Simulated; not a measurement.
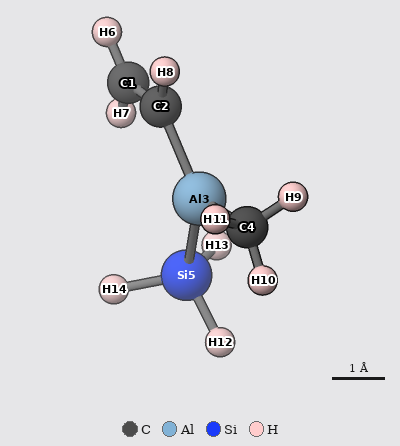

The starting structure (ball-and-stick view, seen at a tilt; atoms are numbered from 1 in the order of the input). Sticks mark near contacts.

**Nudged elastic band of C₃H₉AlSi (part 1 of 2)**

The run: nudged elastic band of C₃H₉AlSi, SMILES C=[CH][Al]([CH3])[SiH3]. Method and program: RHF/6-31G*.

The run did not end well. It belongs to a series of runs on one base structure; here: band between the two ends.

The input
```yaml
crystal:
  periodic: [false, false, false]
  atoms:
    - { symbol: C, position_ang: [-2.542477, 0.28539, 0.019573] }
    - { symbol: C, position_ang: [-1.623507, -0.602163, 0.394492] }
    - { symbol: Al, position_ang: [0.300531, -0.325937, 0.1394] }
    - { symbol: C, position_ang: [1.561066, -1.717459, 0.760545] }
    - { symbol: Si, position_ang: [1.065001, 1.775052, -0.951775] }
    - { symbol: H, position_ang: [-3.60125, 0.130578, 0.161345] }
    - { symbol: H, position_ang: [-2.283914, 1.219595, -0.453805] }
    - { symbol: H, position_ang: [-2.000995, -1.504757, 0.859183] }
    - { symbol: H, position_ang: [1.521214, -1.817639, 1.845572] }
    - { symbol: H, position_ang: [2.595681, -1.519173, 0.493785] }
    - { symbol: H, position_ang: [1.299866, -2.694644, 0.355155] }
    - { symbol: H, position_ang: [2.543069, 1.859379, -1.037539] }
    - { symbol: H, position_ang: [0.606857, 2.982478, -0.220088] }
    - { symbol: H, position_ang: [0.545859, 1.9, -2.336943] }
basis:
  gaussian: { orbitals: "6-31G*" }
hamiltonian:
  xc: hf
neb:
  order_check: false
  images: 9
  f_tol: 0.05
  max_iterations: 50
  final_atoms:
    - { symbol: C, position_ang: [-2.54609325, 0.28179916, 0.01831473] }
    - { symbol: C, position_ang: [-1.62434859, -0.59664401, 0.40730129] }
    - { symbol: Al, position_ang: [0.29862567, -0.32148939, 0.14445509] }
    - { symbol: C, position_ang: [1.56063959, -1.7119254, 0.76486371] }
    - { symbol: Si, position_ang: [1.06763917, 1.7711579, -0.95983513] }
    - { symbol: H, position_ang: [-2.29117955, 1.20928976, -0.47019268] }
    - { symbol: H, position_ang: [-3.60427413, 0.1260235, 0.1645885] }
    - { symbol: H, position_ang: [-1.99864056, -1.4923922, 0.88715718] }
    - { symbol: H, position_ang: [1.46726588, -1.87224941, 1.83890277] }
    - { symbol: H, position_ang: [2.60171738, -1.47617048, 0.56225939] }
    - { symbol: H, position_ang: [1.34692136, -2.67148912, 0.29440937] }
    - { symbol: H, position_ang: [2.54445782, 1.83270268, -1.07800157] }
    - { symbol: H, position_ang: [0.64458645, 2.98213004, -0.21292695] }
    - { symbol: H, position_ang: [0.51968377, 1.90995697, -2.3323957] }
  initial_path:
    images:
      - { positions_ang: [[-2.542477, 0.28539, 0.019573], [-1.623507, -0.602163, 0.394492], [0.300531, -0.325937, 0.1394], [1.561066, -1.717459, 0.760545], [1.065001, 1.775052, -0.951775], [-3.60125, 0.130578, 0.161345], [-2.283914, 1.219595, -0.453805], [-2.000995, -1.504757, 0.859183], [1.521214, -1.817639, 1.845572], [2.595681, -1.519173, 0.493785], [1.299866, -2.694644, 0.355155], [2.543069, 1.859379, -1.037539], [0.606857, 2.982478, -0.220088], [0.545859, 1.9, -2.336943]] }
      - { positions_ang: [[-2.53690449, 0.28185946, 0.00884394], [-1.63250769, -0.60081111, 0.38378024], [0.28835698, -0.31803516, 0.13249646], [1.57761275, -1.70635846, 0.75125672], [1.06344072, 1.76149582, -0.93541602], [-3.45712609, 0.32363353, 0.25499094], [-2.41677848, 1.03480545, -0.57710525], [-1.99179878, -1.50498394, 0.84471585], [1.50712235, -1.8206026, 1.84589234], [2.59735755, -1.48005919, 0.50167132], [1.31386276, -2.67926196, 0.32134328], [2.54305912, 1.8271438, -1.00685451], [0.59672424, 2.96241729, -0.18768363], [0.53458006, 1.88945706, -2.30903166]] }
      - { positions_ang: [[-2.53133198, 0.27832891, -0.00188512], [-1.64150837, -0.59945922, 0.37306848], [0.27618295, -0.31013332, 0.12559292], [1.5941595, -1.69525791, 0.74196844], [1.06188044, 1.74793965, -0.91905704], [-3.31300218, 0.51668906, 0.34863687], [-2.54964296, 0.85001591, -0.70040551], [-1.98260257, -1.50521088, 0.83024869], [1.49303069, -1.82356621, 1.84621268], [2.59903409, -1.44094538, 0.50955763], [1.32785952, -2.66387992, 0.28753155], [2.54304924, 1.7949086, -0.97617002], [0.58659148, 2.94235658, -0.15527926], [0.52330113, 1.87891412, -2.28112031]] }
      - { positions_ang: [[-2.52575946, 0.27479837, -0.01261419], [-1.65050906, -0.59810733, 0.36235672], [0.26400893, -0.30223148, 0.11868938], [1.61070626, -1.68415737, 0.73268015], [1.06032017, 1.73438347, -0.90269806], [-3.16887827, 0.70974459, 0.44228281], [-2.68250743, 0.66522636, -0.82370576], [-1.97340635, -1.50543782, 0.81578154], [1.47893904, -1.82652981, 1.84653302], [2.60071064, -1.40183157, 0.51744395], [1.34185628, -2.64849787, 0.25371983], [2.54303936, 1.76267341, -0.94548553], [0.57645872, 2.92229587, -0.1228749], [0.51202219, 1.86837118, -2.25320897]] }
      - { positions_ang: [[-2.52018695, 0.27126783, -0.02334325], [-1.65950975, -0.59675544, 0.35164495], [0.2518349, -0.29432965, 0.11178585], [1.62725301, -1.67305682, 0.72339187], [1.05875989, 1.7208273, -0.88633908], [-3.02475436, 0.90280012, 0.53592874], [-2.81537191, 0.48043682, -0.94700601], [-1.96421013, -1.50566476, 0.80131438], [1.46484739, -1.82949341, 1.84685336], [2.60238719, -1.36271777, 0.52533027], [1.35585304, -2.63311583, 0.21990811], [2.54302948, 1.73043821, -0.91480103], [0.56632596, 2.90223517, -0.09047053], [0.50074325, 1.85782824, -2.22529763]] }
      - { positions_ang: [[-2.51461444, 0.26773729, -0.03407231], [-1.66851044, -0.59540356, 0.34093319], [0.23966088, -0.28642781, 0.10488231], [1.64379976, -1.66195628, 0.71410359], [1.05719961, 1.70727112, -0.8699801], [-2.88063045, 1.09585565, 0.62957468], [-2.94823639, 0.29564727, -1.07030626], [-1.95501392, -1.5058917, 0.78684723], [1.45075574, -1.83245701, 1.8471737], [2.60406373, -1.32360396, 0.53321659], [1.3698498, -2.61773379, 0.18609638], [2.54301959, 1.69820301, -0.88411654], [0.5561932, 2.88217446, -0.05806616], [0.48946432, 1.8472853, -2.19738628]] }
      - { positions_ang: [[-2.5209102, 0.27054966, -0.0235949], [-1.65967807, -0.59565165, 0.35420681], [0.25145384, -0.29344012, 0.11279686], [1.62716772, -1.6719501, 0.72425561], [1.05928752, 1.72004848, -0.8879511], [-2.76274027, 1.11854248, 0.40962121], [-3.07944394, 0.26172252, -0.82332731], [-1.96373925, -1.5031918, 0.80690922], [1.45405777, -1.84041549, 1.84551951], [2.60359446, -1.35411726, 0.53902515], [1.36526411, -2.62848485, 0.20775898], [2.54330724, 1.72510294, -0.92289355], [0.57387185, 2.90216557, -0.08903832], [0.49550821, 1.85981963, -2.22438817]] }
      - { positions_ang: [[-2.52720596, 0.27336204, -0.0131175], [-1.6508457, -0.59589974, 0.36748043], [0.2632468, -0.30045244, 0.12071142], [1.61053569, -1.68194393, 0.73440764], [1.06137543, 1.73282583, -0.90592211], [-2.64485009, 1.1412293, 0.18966774], [-3.21065149, 0.22779776, -0.57634836], [-1.97246457, -1.5004919, 0.82697121], [1.45735979, -1.84837397, 1.84386533], [2.60312519, -1.38463057, 0.54483371], [1.36067842, -2.63923592, 0.22942158], [2.54359488, 1.75200288, -0.96167055], [0.5915505, 2.92215669, -0.12001048], [0.5015521, 1.87235397, -2.25139005]] }
      - { positions_ang: [[-2.53350173, 0.27617441, -0.00264009], [-1.64201333, -0.59614783, 0.38075405], [0.27503975, -0.30746476, 0.12862598], [1.59390365, -1.69193775, 0.74455966], [1.06346335, 1.74560319, -0.92389312], [-2.52695991, 1.16391612, -0.03028573], [-3.34185904, 0.19387301, -0.32936941], [-1.9811899, -1.497792, 0.8470332], [1.46066182, -1.85633245, 1.84221114], [2.60265592, -1.41514387, 0.55064227], [1.35609273, -2.64998699, 0.25108418], [2.54388253, 1.77890281, -1.00044756], [0.60922915, 2.94214781, -0.15098264], [0.50759599, 1.8848883, -2.27839193]] }
      - { positions_ang: [[-2.53979749, 0.27898679, 0.00783732], [-1.63318096, -0.59639592, 0.39402767], [0.28683271, -0.31447708, 0.13654054], [1.57727162, -1.70193157, 0.75471168], [1.06555126, 1.75838054, -0.94186412], [-2.40906973, 1.18660294, -0.25023921], [-3.47306658, 0.15994826, -0.08239045], [-1.98991523, -1.4950921, 0.86709519], [1.46396385, -1.86429093, 1.84055695], [2.60218665, -1.44565718, 0.55645083], [1.35150705, -2.66073806, 0.27274677], [2.54417017, 1.80580274, -1.03922457], [0.6269078, 2.96213892, -0.18195479], [0.51363988, 1.89742264, -2.30539382]] }
      - { positions_ang: [[-2.54609325, 0.28179916, 0.01831473], [-1.62434859, -0.59664401, 0.40730129], [0.29862567, -0.32148939, 0.14445509], [1.56063959, -1.7119254, 0.76486371], [1.06763917, 1.7711579, -0.95983513], [-2.29117955, 1.20928976, -0.47019268], [-3.60427413, 0.1260235, 0.1645885], [-1.99864056, -1.4923922, 0.88715718], [1.46726588, -1.87224941, 1.83890277], [2.60171738, -1.47617048, 0.56225939], [1.34692136, -2.67148912, 0.29440937], [2.54445782, 1.83270268, -1.07800157], [0.64458645, 2.98213004, -0.21292695], [0.51968377, 1.90995697, -2.3323957]] }
```

Run as:
```bash
dft run input.yaml --threads 1 --pin off --max-ram 2048MiB --backend cpu --events-out ev --progress --plain --runs-dir out
```

Output
```
Engine: dft, aarch64-unknown-linux-gnu
Functional definition: HF
  exchange = exact_x
  correlation = 0
1141 factors; integrals over basis functions are off by at most 7.8e-4 eV
mean field evaluation 1: about -17674.4094 eV, gradient 3.1e1 eV
mean field evaluation 2: about -17674.4785 eV, gradient 3.1e1 eV
mean field evaluation 4: about -17677.4436 eV, gradient 3.1e0 eV
mean field evaluation 8: about -17677.4863 eV, gradient 1.9e-1 eV
mean field -17677.48651008 eV, -649.6356470146 hartree, gradient 1.9e-5 eV, S^2 0.000000; 0 other end points of the search recorded, 0 dependent functions left out
the calculation of the forces begins
reference -17677.48651008 eV, -649.6356470146 hartree; 27, 27 occupied and 74, 74 virtual orbitals, 1141 factors
1141 factors; integrals over basis functions are off by at most 7.7e-4 eV
mean field evaluation 16: about -17677.4436 eV, gradient 3.1e0 eV
mean field -17677.48641722 eV, -649.6356436023 hartree, gradient 1.9e-5 eV, S^2 0.000000; 0 other end points of the search recorded, 0 dependent functions left out
[... from here on the field's lines of each further geometry are left out, up to the last ...]
NEB iter   1: max|band force component| = 1.313e1 eV/Å  barrier→ = 4.3732 eV  barrier← = 4.3731 eV  Δτ_max = 0.1975 Å  (528 SCF iters)
NEB iter   2: max|band force component| = 1.862e0 eV/Å  barrier→ = 3.3833 eV  barrier← = 3.3832 eV  Δτ_max = 0.1976 Å  (312 SCF iters)
NEB iter   3: max|band force component| = 1.082e0 eV/Å  barrier→ = 3.1598 eV  barrier← = 3.1597 eV  Δτ_max = 0.1996 Å  (300 SCF iters)
NEB iter   4: max|band force component| = 1.600e0 eV/Å  barrier→ = 2.6421 eV  barrier← = 2.6420 eV  Δτ_max = 0.1001 Å  (305 SCF iters)
NEB iter   5: max|band force component| = 8.788e-1 eV/Å  barrier→ = 2.6422 eV  barrier← = 2.6421 eV  Δτ_max = 0.0341 Å  (305 SCF iters)
NEB iter   6: max|band force component| = 1.975e0 eV/Å  barrier→ = 2.6462 eV  barrier← = 2.6461 eV  CI = image 5  Δτ_max = 0.0994 Å  (306 SCF iters)
NEB iter   7: max|band force component| = 2.221e0 eV/Å  barrier→ = 2.4745 eV  barrier← = 2.4745 eV  CI = image 5  Δτ_max = 0.1968 Å  (301 SCF iters)
NEB iter   8: max|band force component| = 1.978e0 eV/Å  barrier→ = 2.5595 eV  barrier← = 2.5594 eV  CI = image 6  Δτ_max = 0.2000 Å  (297 SCF iters)
NEB iter   9: max|band force component| = 1.696e0 eV/Å  barrier→ = 2.4974 eV  barrier← = 2.4973 eV  CI = image 5  Δτ_max = 0.1980 Å  (295 SCF iters)
NEB iter  10: max|band force component| = 2.038e0 eV/Å  barrier→ = 2.5338 eV  barrier← = 2.5337 eV  CI = image 6  Δτ_max = 0.1983 Å  (295 SCF iters)
NEB iter  11: max|band force component| = 1.662e0 eV/Å  barrier→ = 2.5897 eV  barrier← = 2.5896 eV  CI = image 5  Δτ_max = 0.1979 Å  (295 SCF iters)
NEB iter  12: max|band force component| = 2.060e0 eV/Å  barrier→ = 2.5222 eV  barrier← = 2.5221 eV  CI = image 6  Δτ_max = 0.2000 Å  (299 SCF iters)
NEB iter  13: max|band force component| = 1.763e0 eV/Å  barrier→ = 2.6676 eV  barrier← = 2.6675 eV  CI = image 5  Δτ_max = 0.1976 Å  (300 SCF iters)
NEB iter  14: max|band force component| = 2.056e0 eV/Å  barrier→ = 2.4990 eV  barrier← = 2.4990 eV  CI = image 6  Δτ_max = 0.2000 Å  (298 SCF iters)
NEB iter  15: max|band force component| = 1.739e0 eV/Å  barrier→ = 2.6228 eV  barrier← = 2.6227 eV  CI = image 5  Δτ_max = 0.1996 Å  (297 SCF iters)
NEB iter  16: max|band force component| = 2.075e0 eV/Å  barrier→ = 2.5060 eV  barrier← = 2.5059 eV  CI = image 6  Δτ_max = 0.2000 Å  (297 SCF iters)
NEB iter  17: max|band force component| = 1.706e0 eV/Å  barrier→ = 2.6204 eV  barrier← = 2.6203 eV  CI = image 5  Δτ_max = 0.1977 Å  (298 SCF iters)
NEB iter  18: max|band force component| = 2.017e0 eV/Å  barrier→ = 2.4911 eV  barrier← = 2.4910 eV  CI = image 6  Δτ_max = 0.1962 Å  (295 SCF iters)
NEB iter  19: max|band force component| = 1.648e0 eV/Å  barrier→ = 2.6391 eV  barrier← = 2.6390 eV  CI = image 5  Δτ_max = 0.1976 Å  (297 SCF iters)
NEB iter  20: max|band force component| = 2.080e0 eV/Å  barrier→ = 2.5102 eV  barrier← = 2.5101 eV  CI = image 6  Δτ_max = 0.2000 Å  (299 SCF iters)
NEB iter  21: max|band force component| = 1.683e0 eV/Å  barrier→ = 2.6589 eV  barrier← = 2.6588 eV  CI = image 5  Δτ_max = 0.1970 Å  (297 SCF iters)
NEB iter  22: max|band force component| = 2.057e0 eV/Å  barrier→ = 2.5114 eV  barrier← = 2.5113 eV  CI = image 6  Δτ_max = 0.2000 Å  (297 SCF iters)
NEB iter  23: max|band force component| = 1.676e0 eV/Å  barrier→ = 2.6579 eV  barrier← = 2.6578 eV  CI = image 5  Δτ_max = 0.1970 Å  (296 SCF iters)
NEB iter  24: max|band force component| = 2.014e0 eV/Å  barrier→ = 2.5036 eV  barrier← = 2.5035 eV  CI = image 6  Δτ_max = 0.1983 Å  (297 SCF iters)
NEB iter  25: max|band force component| = 1.634e0 eV/Å  barrier→ = 2.6506 eV  barrier← = 2.6505 eV  CI = image 5  Δτ_max = 0.1974 Å  (296 SCF iters)
NEB iter  26: max|band force component| = 2.048e0 eV/Å  barrier→ = 2.5202 eV  barrier← = 2.5201 eV  CI = image 6  Δτ_max = 0.1982 Å  (296 SCF iters)
NEB iter  27: max|band force component| = 1.659e0 eV/Å  barrier→ = 2.6640 eV  barrier← = 2.6639 eV  CI = image 5  Δτ_max = 0.1973 Å  (296 SCF iters)
NEB iter  28: max|band force component| = 2.093e0 eV/Å  barrier→ = 2.5343 eV  barrier← = 2.5342 eV  CI = image 6  Δτ_max = 0.2000 Å  (297 SCF iters)
NEB iter  29: max|band force component| = 1.673e0 eV/Å  barrier→ = 2.6590 eV  barrier← = 2.6590 eV  CI = image 5  Δτ_max = 0.1997 Å  (295 SCF iters)
NEB iter  30: max|band force component| = 2.060e0 eV/Å  barrier→ = 2.5422 eV  barrier← = 2.5421 eV  CI = image 6  Δτ_max = 0.1998 Å  (295 SCF iters)
NEB iter  31: max|band force component| = 1.661e0 eV/Å  barrier→ = 2.6572 eV  barrier← = 2.6571 eV  CI = image 5  Δτ_max = 0.1971 Å  (295 SCF iters)
NEB iter  32: max|band force component| = 2.005e0 eV/Å  barrier→ = 2.5251 eV  barrier← = 2.5250 eV  CI = image 6  Δτ_max = 0.1971 Å  (298 SCF iters)
NEB iter  33: max|band force component| = 1.678e0 eV/Å  barrier→ = 2.6680 eV  barrier← = 2.6679 eV  CI = image 5  Δτ_max = 0.1972 Å  (294 SCF iters)
NEB iter  34: max|band force component| = 2.063e0 eV/Å  barrier→ = 2.5292 eV  barrier← = 2.5291 eV  CI = image 6  Δτ_max = 0.1983 Å  (299 SCF iters)
NEB iter  35: max|band force component| = 1.644e0 eV/Å  barrier→ = 2.6461 eV  barrier← = 2.6460 eV  CI = image 5  Δτ_max = 0.1998 Å  (294 SCF iters)
NEB iter  36: max|band force component| = 2.005e0 eV/Å  barrier→ = 2.4919 eV  barrier← = 2.4918 eV  CI = image 6  Δτ_max = 0.1998 Å  (299 SCF iters)
NEB iter  37: max|band force component| = 1.585e0 eV/Å  barrier→ = 2.6135 eV  barrier← = 2.6134 eV  CI = image 5  Δτ_max = 0.1972 Å  (296 SCF iters)
NEB iter  38: max|band force component| = 1.977e0 eV/Å  barrier→ = 2.5060 eV  barrier← = 2.5059 eV  CI = image 6  Δτ_max = 0.1970 Å  (295 SCF iters)
NEB iter  39: max|band force component| = 1.604e0 eV/Å  barrier→ = 2.6287 eV  barrier← = 2.6286 eV  CI = image 5  Δτ_max = 0.1974 Å  (296 SCF iters)
NEB iter  40: max|band force component| = 2.008e0 eV/Å  barrier→ = 2.5251 eV  barrier← = 2.5250 eV  CI = image 6  Δτ_max = 0.1981 Å  (297 SCF iters)
NEB iter  41: max|band force component| = 1.680e0 eV/Å  barrier→ = 2.6629 eV  barrier← = 2.6628 eV  CI = image 5  Δτ_max = 0.1982 Å  (297 SCF iters)
NEB iter  42: max|band force component| = 2.034e0 eV/Å  barrier→ = 2.5100 eV  barrier← = 2.5099 eV  CI = image 6  Δτ_max = 0.1998 Å  (299 SCF iters)
NEB iter  43: max|band force component| = 1.647e0 eV/Å  barrier→ = 2.6459 eV  barrier← = 2.6458 eV  CI = image 5  Δτ_max = 0.1996 Å  (296 SCF iters)
NEB iter  44: max|band force component| = 2.043e0 eV/Å  barrier→ = 2.5143 eV  barrier← = 2.5142 eV  CI = image 6  Δτ_max = 0.1970 Å  (296 SCF iters)
NEB iter  45: max|band force component| = 1.662e0 eV/Å  barrier→ = 2.6609 eV  barrier← = 2.6608 eV  CI = image 5  Δτ_max = 0.1972 Å  (299 SCF iters)
NEB iter  46: max|band force component| = 2.073e0 eV/Å  barrier→ = 2.5278 eV  barrier← = 2.5277 eV  CI = image 6  Δτ_max = 0.1970 Å  (293 SCF iters)
NEB iter  47: max|band force component| = 1.710e0 eV/Å  barrier→ = 2.6901 eV  barrier← = 2.6900 eV  CI = image 5  Δτ_max = 0.1969 Å  (299 SCF iters)
NEB iter  48: max|band force component| = 2.075e0 eV/Å  barrier→ = 2.5165 eV  barrier← = 2.5164 eV  CI = image 6  Δτ_max = 0.1999 Å  (296 SCF iters)
NEB iter  49: max|band force component| = 1.661e0 eV/Å  barrier→ = 2.6375 eV  barrier← = 2.6374 eV  CI = image 5  Δτ_max = 0.1996 Å  (295 SCF iters)
the calculation of the forces begins
reference -17677.25603494 eV, -649.6271772095 hartree; 27, 27 occupied and 74, 74 virtual orbitals, 1141 factors
these checks for a lower state are left out or cut short: starts, cluster_reference, orbital_swaps, neighbouring_geometries, increment
1141 factors; integrals over basis functions are off by at most 7.8e-4 eV
mean field -17677.46298077 eV, -649.6347823286 hartree, gradient 2.1e-5 eV, S^2 0.000000; 0 other end points of the search recorded, 0 dependent functions left out
the calculation of the forces begins
reference -17677.46298077 eV, -649.6347823286 hartree; 27, 27 occupied and 74, 74 virtual orbitals, 1141 factors
NEB iter  50: max|band force component| = 2.087e0 eV/Å  barrier→ = 2.5271 eV  barrier← = 2.5270 eV  CI = image 6  Δτ_max = 0.1970 Å  (298 SCF iters)
```

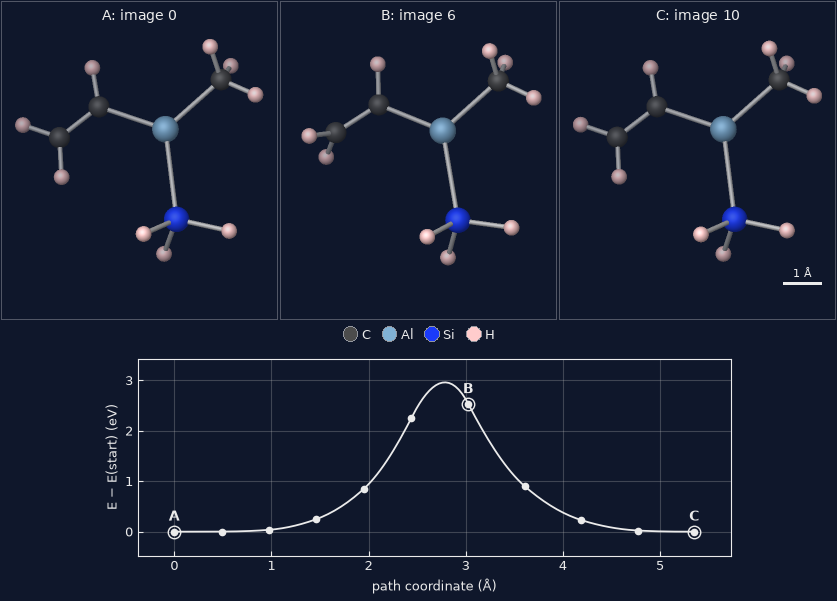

Images of the last band (counted from 0; ball-and-stick, seen at a tilt) above the energy along the path; the line is a cubic interpolation that uses the forces. The highest image is number 6, 2.527 eV above the start and 2.527 eV above the end (the climbing image); start and end have the same energy. The path is 5.35 Å long. The band had not converged after 50 iterations.

Time and hardware: the run behind this (14 atoms in its input) lasted 22 min of wall time on one thread of Arm Neoverse V1, with a peak memory of 0.21 GiB. The host was shared with other jobs. The program was a development build.
